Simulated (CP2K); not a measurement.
# Furan: bond lengths and angles

Furan (C₄H₄O), its geometry optimised with PBE in CP2K. Hydrogen atoms carry no label.

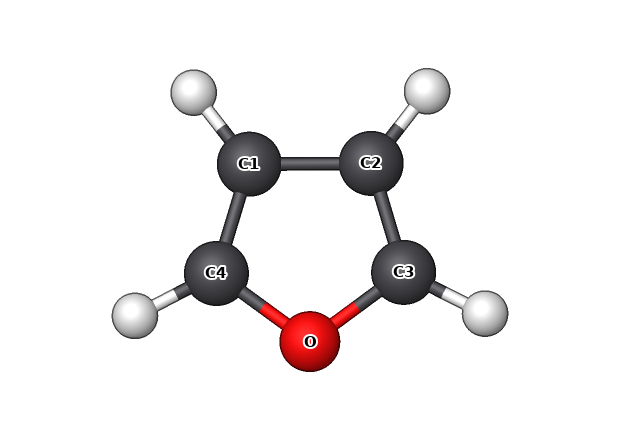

All atoms other than hydrogen lie in one plane, to within 0.01 Å. Among the bonds without hydrogen the shortest is a C–C bond with 1.365 Å, the longest a C–C bond with 1.435 Å.

| bond | length (Å) |
| --- | --- |
| C1–C2 | 1.435 |
| C1–C4 | 1.366 |
| C2–C3 | 1.365 |
| C3–O | 1.377 |
| O–C4 | 1.376 |

| angle | degrees |
| --- | --- |
| C2–C1–C4 | 106.4 |
| C1–C2–C3 | 106.3 |
| C2–C3–O | 110.4 |
| C3–O–C4 | 106.4 |
| C1–C4–O | 110.5 |

The run (CP2K, relaxation, PBE, C4H4O, 9 atoms, basis TZV2P-MOLOPT) took 2 min on 2 threads of Arm Neoverse V1, shared host.
